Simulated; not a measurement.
System: wurtzite InP, space group P6_3mc (No. 186), 4 atoms in the cell, relaxed with r2SCAN; a = 4.170 Å, c = 6.845 Å (hexagonal axes). Starting point: PBE, built-in PAW set, no spin polarisation, no spin-orbit coupling, 6×6×2 k mesh, 420 eV cutoff, fixed occupations. Many-body step: G0W0 with empty bands 307, screening cutoff 120 eV and frequency treatment contour deformation.

In PBE the smallest gap over these k points is 0.65 eV, with direct gaps of 0.65 eV at Γ, 2.31 eV at A and 2.84 eV at M.

Question: What does G0W0 give?

Answer: Over the k points that were corrected, the smallest gap goes from 0.65 eV in PBE (direct at Γ) to 1.13 eV in G0W0 (direct at Γ), a change of +0.48 eV (+74 %). Counted from the valence top, the lowest empty level moves by +0.48 eV at Γ, +0.49 eV at A and +0.38 eV at M; over the 11 points that were corrected the shifts run from +0.27 to +0.51 eV: a spread of 0.24 eV on a mean of 0.44 eV, so one scissor shift doesn't describe this level. Only two empty levels a point were corrected, so a higher one could drop under them. The top filled level also moves against the valence top, by −0.12 eV at K. Down to 2.5 eV under the top, the filled levels drop by about 0.05 eV more for each eV of depth, so the valence band is stretched by about 5 %.

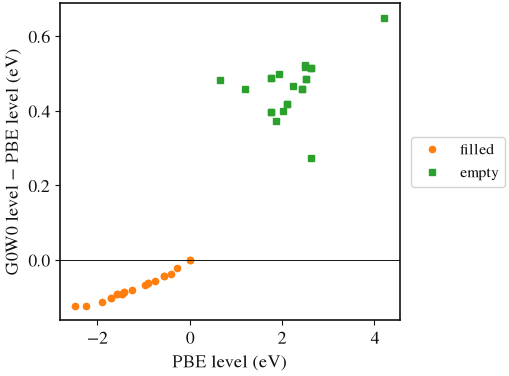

Change of each level from PBE to G0W0 against its PBE energy, both sets counted from their own valence top.

| k point | PBE direct gap (eV) | G0W0 direct gap (eV) |
| --- | --- | --- |
| Γ | 0.65 | 1.13 |
| A | 2.31 | 2.84 |
| M | 2.84 | 3.28 |

The k mesh is coarse (spacing up to 0.46 Å⁻¹), so the values aren't converged. The filled d shell of In makes GW gaps converge slowly, so they lie under their value at the basis limit. The GW screening of so narrow a gap isn't settled on this k mesh. Spin-orbit coupling is left out, which matters for In. The usual form of InP is zincblende. Bands, cutoffs and mesh are finite, so these values aren't at the basis limit.

The run behind this (4 atoms in its input) took 5.1 min of wall time on 2 threads of Arm Neoverse V1, with a peak memory of 0.98 GiB. The command was `dft run input.yaml --threads 2 --pin off --max-ram 2211MiB --backend cpu --events-out ev --progress --plain --runs-dir out`. The host was shared, and the program was a development build.
